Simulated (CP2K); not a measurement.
**PM3 run of CH4BFOSi (SMILES O=CB[SiH2]F)**

Aim: the energy change on altering one bond length of CH4BFOSi at PM3, from 2 runs. 

The calculation is run with CP2K 2026.2.

2 further runs of the same task are left out: 2 set aside as unsound or not needed.

### 1 The system as given

The species is CH4BFOSi (9 atoms), meant as a singlet with charge 0. SMILES: `O=CB[SiH2]F`. The shape is that of a PBE0-D4/def2-TZVP optimisation. This is one conformer, not always the lowest.

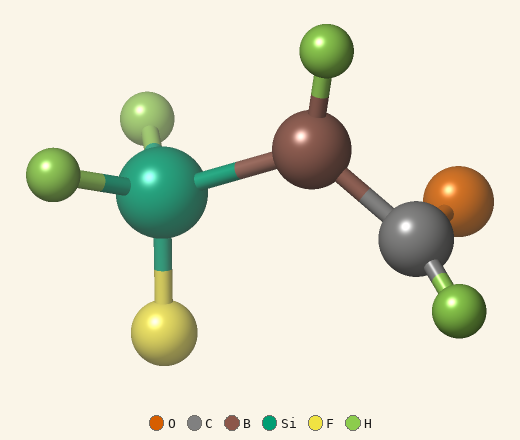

The structure, seen from a chosen angle (oxygen orange, carbon grey, boron brown, silicon teal, fluorine yellow, hydrogen green).

### 2 The energy at PM3

The input, calc.inp:

```
&GLOBAL
  PROJECT_NAME calc
  RUN_TYPE ENERGY
  PRINT_LEVEL MEDIUM
&END

&FORCE_EVAL
  METHOD QUICKSTEP
  &DFT
    CHARGE 0
    MULTIPLICITY 1
    &QS
      METHOD PM3
      EPS_DEFAULT 1.0E-10
      &SE
        &COULOMB
          CUTOFF [angstrom] 50
          RC_RANGE [angstrom] 0
        &END
        &EXCHANGE
          CUTOFF [angstrom] 50
          RC_RANGE [angstrom] 0
        &END
      &END
    &END
    ! cluster boundary conditions
    &POISSON
      PERIODIC NONE
      POISSON_SOLVER ANALYTIC
    &END
    &SCF
      SCF_GUESS ATOMIC
      EPS_SCF 1.0E-06
      MAX_SCF 80
      &DIAGONALIZATION
        ALGORITHM STANDARD
      &END
      &MIXING
        METHOD DIRECT_P_MIXING
        ALPHA 0.4
      &END
    &END
    &PRINT
      &MOMENTS
        PERIODIC F
        REFERENCE COM
        MAX_MOMENT 1
      &END
      &MO ON
        ENERGIES T
        OCCUPATION_NUMBERS T
        NDIGITS 6
        &EACH
          QS_SCF 0
        &END
        ADD_LAST NUMERIC
      &END
      &HIRSHFELD OFF
      &END
    &END
  &END
  ! atoms, cell and kinds
  &SUBSYS
    ! box in angstrom
    &CELL
      ABC [angstrom] 13 14.9 13.7
      PERIODIC NONE
    &END
    &COORD
      O     -0.789500     0.780400     1.703800
      C     -0.128300     1.442100     0.910400
      B      0.628100     0.188700     0.495800
      Si    -0.077200    -1.007600    -0.945000
      F     -1.360800    -0.349200    -1.659700
      H     -0.262400     2.525000     0.778500
      H      1.608700    -0.084900     1.121700
      H      0.964000    -1.202600    -1.991900
      H     -0.494200    -2.338100    -0.430900
    &END
    &TOPOLOGY
      &CENTER_COORDINATES
      &END
    &END
  &END
&END
```

Command:

```
OMP_NUM_THREADS=1 cp2k.psmp -i calc.inp > calc.out 2>&1
```

Log:

```text
CP2K| version string:                                       CP2K version 2026.2
 CP2K| Input file name                                                  calc.inp

 GLOBAL| Basis set file name                                           BASIS_SET
 GLOBAL| Potential file name                                           POTENTIAL
 GLOBAL| Coordinate file name                                      __STD_INPUT__
 GLOBAL| Method name                                                        CP2K
 GLOBAL| Project name                                                       calc
 GLOBAL| Run type                                                         ENERGY
 GLOBAL| FFT library                                                       FFTW3
 GLOBAL| Diagonalization library                                       ScaLAPACK
 GLOBAL| Global print level                                               MEDIUM
 GLOBAL| Total number of message passing processes                             1
 GLOBAL| Number of threads for this process                                    1
 GLOBAL| CPU model name                                                  UNKNOWN

 CELL| Volume [angstrom^3]:                                          2653.690000
 CELL| Vector a [angstrom]:      13.000     0.000     0.000   |a| =    13.000000
 CELL| Vector b [angstrom]:       0.000    14.900     0.000   |b| =    14.900000
 CELL| Vector c [angstrom]:       0.000     0.000    13.700   |c| =    13.700000
 CELL| Angle (b,c), alpha [degree]:                                    90.000000
 CELL| Angle (a,c), beta  [degree]:                                    90.000000
 CELL| Angle (a,b), gamma [degree]:                                    90.000000
 CELL| Numerically orthorhombic:                                             YES
 CELL| Periodicity                                                          NONE

 GENERATE|  Preliminary Number of Bonds generated:                             0
 GENERATE|  Achieved consistency in connectivity generation.

                                   2008 - 2015

 SEMIEMPIRICAL|                             Coulomb Integral cutoff/taper values
 SEMIEMPIRICAL| Cutoff [a.u.]                                             94.486
 SEMIEMPIRICAL| Taper  [a.u.]                                             94.486
 SEMIEMPIRICAL| Range  [a.u.]                                              0.000

 SEMIEMPIRICAL|                            Exchange Integral cutoff/taper values
 SEMIEMPIRICAL| Cutoff [a.u.]                                             94.486
 SEMIEMPIRICAL| Taper  [a.u.]                                             94.486
 SEMIEMPIRICAL| Range  [a.u.]                                              0.000

 ATOMIC KIND INFORMATION

  1. Atomic kind: O                                     Number of atoms:       1

     Orbital Basis Set                                             Oxygen_STO-6G

       Number of orbital shell sets:                                           2
       Number of orbital shells:                                               2
       Number of primitive Cartesian functions:                               12
       Number of Cartesian basis functions:                                    4
       Number of spherical basis functions:                                    4
       Norm type:                                                              2

     AE Potential information for                                         Oxygen
       Gaussian exponent of the core charge distribution:               3.753049
       Electronic configuration (s p d ...):                       2   4   0   0

  2. Atomic kind: C                                     Number of atoms:       1

     Orbital Basis Set                                             Carbon_STO-6G

       Number of orbital shell sets:                                           2
       Number of orbital shells:                                               2
       Number of primitive Cartesian functions:                               12
       Number of Cartesian basis functions:                                    4
       Number of spherical basis functions:                                    4
       Norm type:                                                              2

     AE Potential information for                                         Carbon
       Gaussian exponent of the core charge distribution:               3.373250
       Electronic configuration (s p d ...):                       2   2   0   0

  3. Atomic kind: B                                     Number of atoms:       1

     Orbital Basis Set                                              Boron_STO-6G

       Number of orbital shell sets:                                           2
       Number of orbital shells:                                               2
       Number of primitive Cartesian functions:                               12
       Number of Cartesian basis functions:                                    4
       Number of spherical basis functions:                                    4
       Norm type:                                                              2

     AE Potential information for                                          Boron
       Gaussian exponent of the core charge distribution:               2.974420
       Electronic configuration (s p d ...):                       2   1   0   0

  4. Atomic kind: Si                                    Number of atoms:       1

     Orbital Basis Set                                            Silicon_STO-6G

       Number of orbital shell sets:                                           2
       Number of orbital shells:                                               2
       Number of primitive Cartesian functions:                               12
       Number of Cartesian basis functions:                                    4
       Number of spherical basis functions:                                    4
       Norm type:                                                              2

     AE Potential information for                                        Silicon
       Gaussian exponent of the core charge distribution:               1.623245
       Electronic configuration (s p d ...):                       2   2   0   0

  5. Atomic kind: F                                     Number of atoms:       1

     Orbital Basis Set                                           Fluorine_STO-6G

       Number of orbital shell sets:                                           2
       Number of orbital shells:                                               2
       Number of primitive Cartesian functions:                               12
       Number of Cartesian basis functions:                                    4
       Number of spherical basis functions:                                    4
       Norm type:                                                              2

     AE Potential information for                                       Fluorine
       Gaussian exponent of the core charge distribution:               3.858025
       Electronic configuration (s p d ...):                       2   5   0   0

  6. Atomic kind: H                                     Number of atoms:       4

     Orbital Basis Set                                           Hydrogen_STO-6G

       Number of orbital shell sets:                                           1
       Number of orbital shells:                                               1
       Number of primitive Cartesian functions:                                6
       Number of Cartesian basis functions:                                    1
       Number of spherical basis functions:                                    1
       Norm type:                                                              2

     AE Potential information for                                       Hydrogen
       Gaussian exponent of the core charge distribution:              12.500000
       Electronic configuration (s p d ...):                       1   0   0   0

 MOLECULE KIND INFORMATION

 All atoms are their own molecule, skipping detailed information

 TOTAL NUMBERS AND MAXIMUM NUMBERS

  Total number of            - Atomic kinds:                                   6
                             - Atoms:                                          9
                             - Shell sets:                                    14
                             - Shells:                                        14
                             - Primitive Cartesian functions:                 84
                             - Cartesian basis functions:                     24
                             - Spherical basis functions:                     24

  Maximum angular momentum of the orbital basis functions:                     1

 MODULE QUICKSTEP: ATOMIC COORDINATES IN ANGSTROM

   Atom Kind Element         X             Y             Z       Z(eff)     Mass
      1    1 O     8      5.586550      8.136950      8.697850   6.0000  15.9994
      2    2 C     6      6.247750      8.798650      7.904450   4.0000  12.0107
      3    3 B     5      7.004150      7.545250      7.489850   3.0000  10.8110
      4    4 Si   14      6.298850      6.348950      6.049050   4.0000  28.0855
      5    5 F     9      5.015250      7.007350      5.334350   7.0000  18.9984
      6    6 H     1      6.113650      9.881550      7.772550   1.0000   1.0079
      7    6 H     1      7.984750      7.271650      8.115750   1.0000   1.0079
      8    6 H     1      7.340050      6.153950      5.002150   1.0000   1.0079
      9    6 H     1      5.881850      5.018450      6.563150   1.0000   1.0079

 SCF PARAMETERS         Density guess:                                    ATOMIC
                        --------------------------------------------------------
                        max_scf:                                              80
                        max_scf_history:                                       0
                        max_diis:                                              4
                        --------------------------------------------------------
                        eps_scf:                                        1.00E-06
                        eps_scf_history:                                0.00E+00
                        eps_diis:                                       1.00E-01
                        eps_eigval:                                     1.00E-05
                        --------------------------------------------------------
                        level_shift [a.u.]:                             0.000000
                        --------------------------------------------------------
                        Mixing method:                           DIRECT_P_MIXING
                        --------------------------------------------------------
                        No outer SCF

 PW_GRID| Information for grid number                                          1
 PW_GRID| Cutoff [a.u.]                                                      1.0
 PW_GRID| spherical cutoff:                                                   NO
 PW_GRID|   Bounds   1             -6       5                Points:          12
 PW_GRID|   Bounds   2             -7       7                Points:          15
 PW_GRID|   Bounds   3             -6       5                Points:          12
 PW_GRID| Volume element (a.u.^3)   8.291         Volume (a.u.^3)     17907.9880
 PW_GRID| Grid span                                                    FULLSPACE

 POISSON| Solver                                                        ANALYTIC
 POISSON| Periodicity                                                       NONE

 Extrapolation method: initial_guess

 Number of electrons:                                                         28
 Number of occupied orbitals:                                                 14
 Number of molecular orbitals:                                                14

 Number of orbital functions:                                                 24
 Number of independent orbital functions:                                     24

 SCF WAVEFUNCTION OPTIMIZATION

  Step     Update method      Time    Convergence         Total energy    Change
  ------------------------------------------------------------------------------
     1 P_Mix/Diag. 0.40E+00    0.0     0.75700575       -33.0169247162 -3.30E+01
     2 P_Mix/Diag. 0.40E+00    0.0     0.45006045       -34.7867268753 -1.77E+00
     3 P_Mix/Diag. 0.40E+00    0.0     0.27085120       -36.0743359118 -1.29E+00
     4 P_Mix/Diag. 0.40E+00    0.0     0.17405843       -36.9377184332 -8.63E-01
     5 P_Mix/Diag. 0.40E+00    0.0     0.11138467       -37.4921127742 -5.54E-01
     6 P_Mix/Diag. 0.40E+00    0.0     0.07140787       -37.8395010217 -3.47E-01
     7 DIIS/Diag.  0.70E-02    0.0     0.09873367       -38.0540877579 -2.15E-01
     8 DIIS/Diag.  0.28E-02    0.0     0.00994877       -38.3896861521 -3.36E-01
     9 DIIS/Diag.  0.56E-02    0.0     0.01503970       -38.3894001105  2.86E-04
    10 DIIS/Diag.  0.43E-02    0.0     0.01080117       -38.3897043964 -3.04E-04
    11 DIIS/Diag.  0.70E-03    0.0     0.00108270       -38.3898382685 -1.34E-04
    12 DIIS/Diag.  0.22E-03    0.0     0.00069624       -38.3898426907 -4.42E-06
    13 DIIS/Diag.  0.16E-03    0.0     0.00139120       -38.3898442761 -1.59E-06
    14 DIIS/Diag.  0.24E-04    0.0     0.00024459       -38.3898449764 -7.00E-07
    15 DIIS/Diag.  0.18E-04    0.0     0.00010984       -38.3898450012 -2.48E-08
    16 DIIS/Diag.  0.97E-05    0.0     0.00006411       -38.3898450085 -7.30E-09
    17 DIIS/Diag.  0.23E-05    0.0     0.00001168       -38.3898450110 -2.57E-09
    18 DIIS/Diag.  0.97E-06    0.0     0.00000654       -38.3898450112 -1.24E-10
    19 DIIS/Diag.  0.64E-06    0.0     0.00000275       -38.3898450112 -2.67E-11
    20 DIIS/Diag.  0.50E-06    0.0     0.00000335       -38.3898450112 -5.46E-12
    21 DIIS/Diag.  0.26E-06    0.0     0.00000091       -38.3898450112 -4.48E-12

  *** SCF run converged in    21 steps ***

  Core-core repulsion energy [eV]:                           1648.29627546158349
  Core Hamiltonian energy [eV]:                             -1712.51935865232372
  Two-electron integral energy [eV]:                        -1960.83545120562667
  Electronic energy [eV]:                                   -2692.93708425513705

  Total energy [eV]:                                        -1044.64080879355356

  Atomic reference energy [eV]:                              1040.71515391574121
  Heat of formation [kcal/mol]:                               -90.52775925381862

 MO| EIGENVALUES AND OCCUPATION NUMBERS
 MO|
 MO|  Index      Eigenvalue [a.u.]        Eigenvalue [eV]             Occupation
 MO|      1              -1.408632             -38.330826               2.000000
 MO|      2              -0.862679             -23.474678               2.000000
 MO|      3              -0.780877             -21.248737               2.000000
 MO|      4              -0.657588             -17.893892               2.000000
 MO|      5              -0.622150             -16.929571               2.000000
 MO|      6              -0.608219             -16.550471               2.000000
 MO|      7              -0.604448             -16.447867               2.000000
 MO|      8              -0.586121             -15.949163               2.000000
 MO|      9              -0.540563             -14.709471               2.000000
 MO|     10              -0.526564             -14.328532               2.000000
 MO|     11              -0.456470             -12.421183               2.000000
 MO|     12              -0.417704             -11.366299               2.000000
 MO|     13              -0.378863             -10.309397               2.000000
 MO|     14              -0.368156             -10.018033               2.000000
 MO| Sum:                                                              28.000000
 MO| E(Fermi):           -0.368156 a.u.        -10.018033 eV

 POPULATION ANALYSIS

  # Atom   Element   Kind        Atomic population                    Net charge
       1      O         1                 6.335218                     -0.335218
       2      C         2                 3.845007                      0.154993
       3      B         3                 2.826377                      0.173623
       4      Si        4                 3.406655                      0.593345
       5      F         5                 7.288658                     -0.288658
       6      H         6                 0.938401                      0.061599
       7      H         6                 1.084531                     -0.084531
       8      H         6                 1.146003                     -0.146003
       9      H         6                 1.129149                     -0.129149
 # Total charge                          28.000000                     -0.000000

 SE_DIPOLE| Dipole type                                             non-periodic
 SE_DIPOLE| Moment [a.u.]          -0.67488192      -0.36715463       0.24294568
 SE_DIPOLE| Moment [Debye]         -1.71537857      -0.93321390       0.61750626
 SE_DIPOLE| Derivative [a.u.]       0.00000000       0.00000000       0.00000000

 ENERGY| Total FORCE_EVAL ( QS ) energy [hartree]            -38.389845011203221

 MEMORY| Estimated peak process memory [MiB]                                 138

 -------------------------------------------------------------------------------
 ----                             MULTIGRID INFO                            ----
 -------------------------------------------------------------------------------
 total grid count     :          4422              cutoff [a.u.]            1.00

 -------------------------------------------------------------------------------
 -                                                                             -
 -                                T I M I N G                                  -
 -                                                                             -
 -------------------------------------------------------------------------------
 SUBROUTINE                       CALLS  ASD         SELF TIME        TOTAL TIME
                                MAXIMUM       AVERAGE  MAXIMUM  AVERAGE  MAXIMUM
 CP2K                                 1  1.0    0.002    0.002    0.028    0.028
 qs_energies                          1  2.0    0.000    0.000    0.021    0.021
 scf_env_do_scf                       1  3.0    0.000    0.000    0.020    0.020
 scf_env_do_scf_inner_loop           21  4.0    0.001    0.001    0.020    0.020
 qs_scf_new_mos                      21  5.0    0.000    0.000    0.013    0.013
 calculate_dm_sparse                 21  6.0    0.000    0.000    0.007    0.007
 cp_dbcsr_plus_fm_fm_t               21  7.0    0.000    0.000    0.007    0.007
 dbcsr_multiply_generic              21  8.0    0.000    0.000    0.006    0.006
 qs_ks_update_qs_env                 21  5.0    0.000    0.000    0.005    0.005
 rebuild_ks_matrix                   21  6.0    0.000    0.000    0.005    0.005
 build_se_fock_matrix                21  7.0    0.000    0.000    0.005    0.005
 build_fock_matrix_coulomb           21  8.0    0.001    0.001    0.003    0.003
 qs_init_subsys                       1  2.0    0.000    0.000    0.003    0.003
 make_m2s                            42  9.0    0.000    0.000    0.002    0.002
 eigensolver_simple                  21  6.0    0.001    0.001    0.002    0.002
 -------------------------------------------------------------------------------

 -------------------------------------------------------------------------------
```

It took 0.22 s on 1 thread of Arm Neoverse V2, shared host.

(Continued in part 2 of 2.)
